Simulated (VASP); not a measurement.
# Which face does V expose?, part 3 of 6

Which face of V is cheapest, and which holds its electrons hardest?

VASP 6.6.1; PBEsol, no spin polarisation; plane waves and PAW (V).

So far. Step 3 (The bulk reference, job self-consistent run, k-mesh …): The run ends at a pressure of -0.10 GPa. Step 4 (Relaxing the slab, 7 atoms, face V(110)): The run ended after 11 ionic steps, 0.081 eV below its first step, once the forces on the free atoms met EDIFFG = -0.03.

### Step 5. Potential and states of the slab, 7 atoms, face V(110)

A static run writes the electrostatic potential without exchange and correlation (LVHAR), which is flat in the vacuum and gives the level to count from. The dipole correction cancels the field that unlike faces would set up across the vacuum.

Input file INCAR:

```
SYSTEM = V
PREC = Normal
ENCUT = 320
EDIFF = 1E-06
NELM = 120
ISMEAR = 1
SIGMA = 0.15
LREAL = .FALSE.
ALGO = Fast
GGA = PS
NBANDS = 24
LASPH = .TRUE.
LORBIT = 11
LWAVE = .FALSE.
LCHARG = .TRUE.
KPAR = 4
IDIPOL = 3
LDIPOL = .TRUE.
DIPOL = 0.5 0.5 0.5
LVHAR = .TRUE.
LVACPOTAV = .TRUE.
NEDOS = 1500
```

Input file POSCAR:

```
V
1.0
    2.9431527152      0.0000000000      0.0000000000
    1.4715763576      2.0811232430      0.0000000000
    0.0000000000      0.0000000000     27.4867394579
V
7
Direct
    0.0000000000      0.0000000000      0.2772668887
    0.5000000000      0.0000000000      0.3486254653
    0.0000000000      0.0000000000      0.4245303591
    0.5000000000      0.0000000000      0.5000000000
    0.0000000000      0.0000000000      0.5754696409
    0.5000000000      0.0000000000      0.6513745347
    0.0000000000      0.0000000000      0.7227331113
```

Input file KPOINTS:

```
Automatic mesh
0
Gamma
14 14 1
0 0 0
```

PAW data sets: V (PBE family, release 64).

Run with:

```console
mpirun -np 4 vasp_std
```

The program printed:

```text
[... set-up lines as in an earlier step ...]
 entering main loop
       N       E                     dE             d eps       ncg     rms          rms(c)
DAV:   1     0.218585070159E+03    0.21859E+03   -0.90310E+03  2736   0.100E+03
DAV:   2    -0.371942776775E+02   -0.25578E+03   -0.24476E+03  2768   0.290E+02
DAV:   3    -0.756682112684E+02   -0.38474E+02   -0.35860E+02  4424   0.134E+02
DAV:   4    -0.782475012982E+02   -0.25793E+01   -0.24592E+01  4128   0.496E+01
DAV:   5    -0.783597098825E+02   -0.11221E+00   -0.10951E+00  4544   0.713E+00    0.354E+01
RMM:   6    -0.114556980451E+03   -0.36197E+02   -0.59422E+01  4745   0.184E+02    0.355E+01
RMM:   7    -0.855190392640E+02    0.29038E+02   -0.79633E+01  3452   0.112E+02    0.244E+01
RMM:   8    -0.668492706862E+02    0.18670E+02   -0.96835E+01  2989   0.121E+02    0.168E+01
RMM:   9    -0.648431334449E+02    0.20061E+01   -0.29642E+01  3302   0.472E+01    0.954E+00
RMM:  10    -0.676193470807E+02   -0.27762E+01   -0.26522E+01  4273   0.285E+01    0.100E+01
RMM:  11    -0.676647383732E+02   -0.45391E-01   -0.96191E+00  4672   0.105E+01    0.110E+01
RMM:  12    -0.669685900131E+02    0.69615E+00   -0.17541E+00  3990   0.641E+00    0.104E+01
RMM:  13    -0.659530850332E+02    0.10155E+01   -0.12971E+00  3745   0.749E+00    0.831E+00
RMM:  14    -0.652149474098E+02    0.73814E+00   -0.42825E+00  4500   0.105E+01    0.413E+00
RMM:  15    -0.654354921459E+02   -0.22054E+00   -0.22550E+00  4176   0.104E+01    0.478E+00
RMM:  16    -0.654908880692E+02   -0.55396E-01   -0.47605E-01  4004   0.350E+00    0.480E+00
RMM:  17    -0.656288186095E+02   -0.13793E+00   -0.33331E-01  4317   0.209E+00    0.559E+00
RMM:  18    -0.651668251005E+02    0.46199E+00   -0.82985E-01  4550   0.654E+00    0.157E+00
RMM:  19    -0.651673192763E+02   -0.49418E-03   -0.23114E-01  4346   0.186E+00    0.947E-01
RMM:  20    -0.651896060259E+02   -0.22287E-01   -0.48133E-02  3341   0.179E+00    0.139E+00
RMM:  21    -0.652149309146E+02   -0.25325E-01   -0.80563E-02  4228   0.112E+00    0.176E+00
RMM:  22    -0.651866830336E+02    0.28248E-01   -0.60532E-02  3345   0.128E+00    0.116E+00
RMM:  23    -0.651804650187E+02    0.62180E-02   -0.63009E-02  4329   0.860E-01    0.705E-01
RMM:  24    -0.651798122008E+02    0.65282E-03   -0.17959E-02  4475   0.359E-01    0.564E-01
RMM:  25    -0.651776200045E+02    0.21922E-02   -0.17150E-02  4381   0.469E-01    0.294E-01
RMM:  26    -0.651773542428E+02    0.26576E-03   -0.10075E-02  4407   0.328E-01    0.105E-01
RMM:  27    -0.651780031797E+02   -0.64894E-03   -0.86558E-03  4178   0.382E-01    0.106E-01
RMM:  28    -0.651780972699E+02   -0.94090E-04   -0.21062E-03  4085   0.142E-01    0.815E-02
RMM:  29    -0.651782438455E+02   -0.14658E-03   -0.18680E-03  4029   0.742E-02    0.735E-02
RMM:  30    -0.651783258600E+02   -0.82014E-04   -0.75480E-04  3966   0.602E-02    0.687E-02
RMM:  31    -0.651783282020E+02   -0.23421E-05   -0.49286E-04  3856   0.934E-02    0.297E-02
RMM:  32    -0.651783342250E+02   -0.60229E-05   -0.14643E-04  4314   0.673E-02    0.906E-03
RMM:  33    -0.651783706210E+02   -0.36396E-04   -0.28665E-04  3294   0.291E-02    0.844E-03
RMM:  34    -0.651783664667E+02    0.41544E-05    0.10874E-04  2656   0.244E-02    0.786E-03
RMM:  35    -0.651783738876E+02   -0.74209E-05   -0.67699E-06  2600   0.266E-02    0.700E-03
RMM:  36    -0.651783600120E+02    0.13876E-04    0.16126E-04  2216   0.212E-02    0.509E-03
RMM:  37    -0.651783555528E+02    0.44592E-05    0.49478E-05  2113   0.199E-02    0.521E-03
RMM:  38    -0.651783370506E+02    0.18502E-04    0.16716E-04  2066   0.165E-02    0.544E-03
RMM:  39    -0.651783362383E+02    0.81239E-06    0.97588E-06  2105   0.199E-02
 -----------------------------------------------------------------------------
|                                                                             |
|           W    W    AA    RRRRR   N    N  II  N    N   GGGG   !!!           |
|           W    W   A  A   R    R  NN   N  II  NN   N  G    G  !!!           |
|           W    W  A    A  R    R  N N  N  II  N N  N  G       !!!           |
|           W WW W  AAAAAA  RRRRR   N  N N  II  N  N N  G  GGG   !            |
|           WW  WW  A    A  R   R   N   NN  II  N   NN  G    G                |
|           W    W  A    A  R    R  N    N  II  N    N   GGGG   !!!           |
|                                                                             |
|     Did not find any points to average over, which means that no vacuum     |
|     field-free region was found. Please increase the size of  your cell     |
|     in the dimension of the dipole correction to obtain accurate            |
|     workfunction values.                                                    |
|                                                                             |
 -----------------------------------------------------------------------------

   1 F= -.65178336E+02 E0= -.65178360E+02  d E =0.726646E-04
```

Wall time 1.7 min (4 MPI ranks of AMD EPYC 7R43, shared host); peak memory 0.71 GiB; 6.7 min of CPU time.

Parts of OUTCAR (step 5):

```text
   NELECT =      35.0000    total number of electrons

 dipolmoment           0.000000      0.000000     -0.000000 electrons x Angstroem

 E-fermi :   1.3378

 k-point     1 :       0.0000    0.0000    0.0000
  band No.  band energies     occupation
    ...
     10       0.3854      2.00000
     11       0.7786      2.00000
     12       0.8876      2.00019
     13       0.9182      2.00055
     14       1.1737      2.06467
     15       1.4712     -0.01884
     16       1.5030     -0.06538
     17       1.5206     -0.07090
     18       1.6736     -0.00687
     19       1.6891     -0.00456
    ...

  Total       -0.6378321     -2.0073089      0.0570934      0.0000000      0.0000000      0.0000000
  in kB       -6.0699220    -19.1025332      0.5433286      0.0000000      0.0000000      0.0000000
  external PRESSURE =      -8.2097088 kB  Pullay stress =       0.0000000 kB

 POSITION                                       TOTAL-FORCE (eV/Angst)
 -----------------------------------------------------------------------------------
      0.00000      0.00000      7.62116         0.000000      0.000000     -0.032952
      1.47158      0.00000      9.58258        -0.000000     -0.000000      0.042176
      0.00000      0.00000     11.66896        -0.000000      0.000000     -0.003217
      1.47158      0.00000     13.74337        -0.000000      0.000000      0.000000
      0.00000      0.00000     15.81778        -0.000000     -0.000000      0.003217
      1.47158      0.00000     17.90416         0.000000      0.000000     -0.042176
      0.00000      0.00000     19.86558         0.000000     -0.000000      0.032952
 -----------------------------------------------------------------------------------
    total drift:                                0.000000      0.000000     -0.000000

  FREE ENERGIE OF THE ION-ELECTRON SYSTEM (eV)
  ---------------------------------------------------
  free  energy   TOTEN  =       -65.1783362383 eV

  energy  without entropy=      -65.1784089028  energy(sigma->0) =      -65.17836046

 vacuum level on the upper side and lower side of the slab         6.197         6.197

[... 7 parts as in an earlier step ...]

[... 10 further parts left out ...]
```

This step gave:

```yaml
electronic_cycles: 39
free_energy_toten: -65.1783 eV
fermi_energy: 1.338 eV
dipole_moment: 0, 0, 0 e·Å
vacuum_levels: 6.197, 6.197 eV
work_functions_of_the_upper_and_lower_face: 4.859, 4.859 eV
```

The planar average of the electrostatic potential oscillates, so the rows of the table below give means over windows of 2.06 Å about each position, cut where the curve ends. Its maxima inside the range that stand out by 2 % of the span (Å: eV): 8.6: -2.74, 10.7: -1.54, 12.7: -1.65, 14.8: -1.65, 16.8: -1.54, 18.9: -2.74. Its minima: 7.6: -11.4, 9.6: -11.3, 11.7: -11.2, 13.7: -11.3, 15.8: -11.2, 17.9: -11.3, 19.9: -11.4.

Zero at the Fermi level. The planar average of the electrostatic potential by height; means over each step:

```
height (Å)  planar average of the electrostatic potential (eV)
      1.03                                                4.86
      3.09                                                4.86
      5.15                                                4.44
      7.21                                               -5.81
      9.27                                               -6.99
     11.33                                               -6.54
     13.39                                               -6.58
     15.45                                               -6.58
     17.51                                               -6.58
     19.57                                               -7.15
     21.63                                                2.83
     23.69                                                4.85
     25.75                                                4.86
```

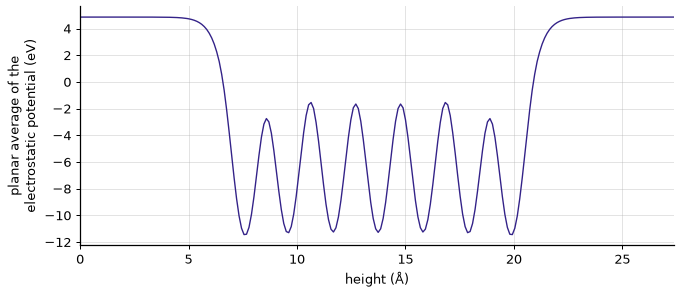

Planar average of the electrostatic potential against height.

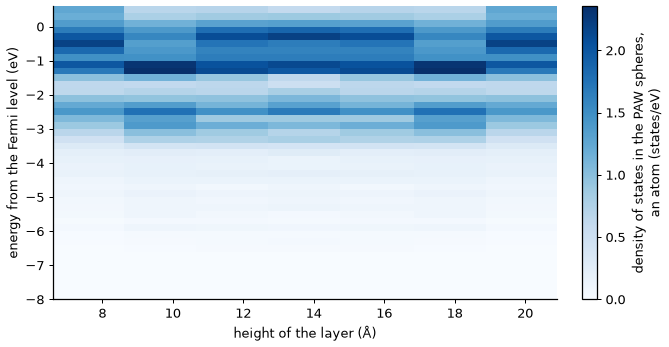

Density of states in the PAW spheres, an atom over height of the layer and energy from the Fermi level.

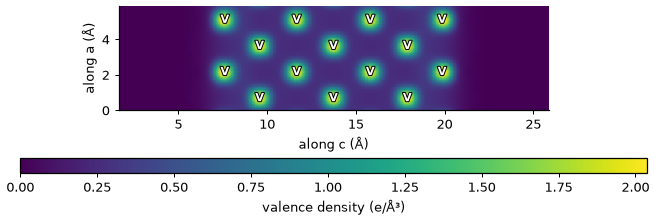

Valence density in the ca plane at fractional y = 0.000, with atoms of V within 0.2 Å of it. It is the smooth field of the valence electrons, not physical close to the nuclei. The map starts off the cell's origin, so that atoms lie inside it. The far vacuum is left out of the map.

This run ends 0.040 eV above the last step of the relaxation at the same geometry, so it did not reach the same electronic state, and its levels are doubtful.

The map of layer states is cut here 0.5 eV above the Fermi level, so it leaves out the states above that.

The vacuum level lies 4.86 eV above the Fermi level at the upper face; both faces agree, as the slab has next to no dipole.

The program found no field-free point at its default tolerance, but its printed level agrees with the flat part of the planar average.

On this mesh the fine structure of the density of states is sampling noise, and high empty states may be cut by the number of bands.

(Continued in part 4 of 6.)

[Lines on the potential files, build, host, timing and source positions are cut from VASP's logs without a mark.]

[Logs are printed without paths, hosts, clocks, repeated set-up lines and the standing remarks that a program may print on its own settings, such as how far it seeks lower states.]

[Hosts, paths, dates, database ids (printed as entryN), source tags and the programs' standing remarks are cut or masked in the printed files.]

[Runs that stopped without an error message from VASP are left out.]

[In band tables of VASP the shares of atoms and orbitals are scaled to a sum of 1 inside the atoms' spheres.]
